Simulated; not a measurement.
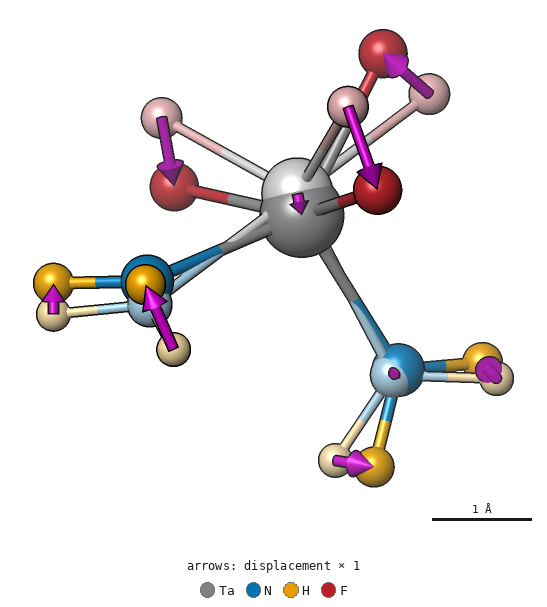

A relaxation of TaN$_{2}$H$_{4}$F$_{3}$. The starting structure is drawn faded, the final one solid; purple arrows show the displacements, at their true length. The two geometries are superimposed by the best rigid fit.

Style: ball-and-stick. Shown at a tilt.

The run prepares the start of a later molecular dynamics calculation, from a guessed geometry.

The calculation used RKS PBE/def2-SVP.

The input:
```yaml
crystal:
  periodic: [false, false, false]
  atoms:
    - { symbol: Ta, position_ang: [0.0, 0.0, 0.0] }
    - { symbol: "N", position_ang: [2.16, 0.0, 0.0] }
    - { symbol: H, position_ang: [2.69, -0.5118, 0.762] }
    - { symbol: H, position_ang: [2.69, 0.5118, -0.762] }
    - { symbol: "N", position_ang: [0.0, 0.0, 2.16] }
    - { symbol: H, position_ang: [-0.2456, -0.8845, 2.69] }
    - { symbol: H, position_ang: [0.2456, 0.8845, 2.69] }
    - { symbol: F, position_ang: [0.0, 0.0, -1.93] }
    - { symbol: F, position_ang: [-0.965, 1.6714, 0.0] }
    - { symbol: F, position_ang: [-0.965, -1.6714, 0.0] }
basis:
  gaussian: { orbitals: def2-SVP }
hamiltonian:
  xc: pbe
relax:
  f_tol: 0.02
  max_steps: 40
```

Command:
```bash
dft run input.yaml --threads 4 --pin off --max-ram 5120MiB --backend cpu --events-out ev --progress --plain --runs-dir out
```

What happened in the run?

Answer. F9 moves most after the best rigid fit: 0.90 Å. Largest moves by element: F 0.90 Å, H 0.72 Å, N 0.24 Å, Ta 0.23 Å. Some distances before and after: Ta1–N2 2.160 → 1.965 Å, Ta1–N5 2.160 → 1.991 Å, N2–H3 1.060 → 1.025 Å, N2–H4 1.060 → 1.027 Å. Bond angles that change, for instance: N5–Ta1–F8 180.0° → 140.4°, F9–Ta1–F10 120.0° → 154.8°, N2–Ta1–F8 90.0° → 112.2°. Among other motions, groups turn about Ta1–N2 by about 35°. After 11 geometry steps the energy has fallen by 1.112 eV. Largest force component: 2.3 eV/Å at the start, 0.0065 eV/Å at the end. The run took 24 s on 4 threads of Arm Neoverse V1, on a shared host, peak memory 0.18 GiB.
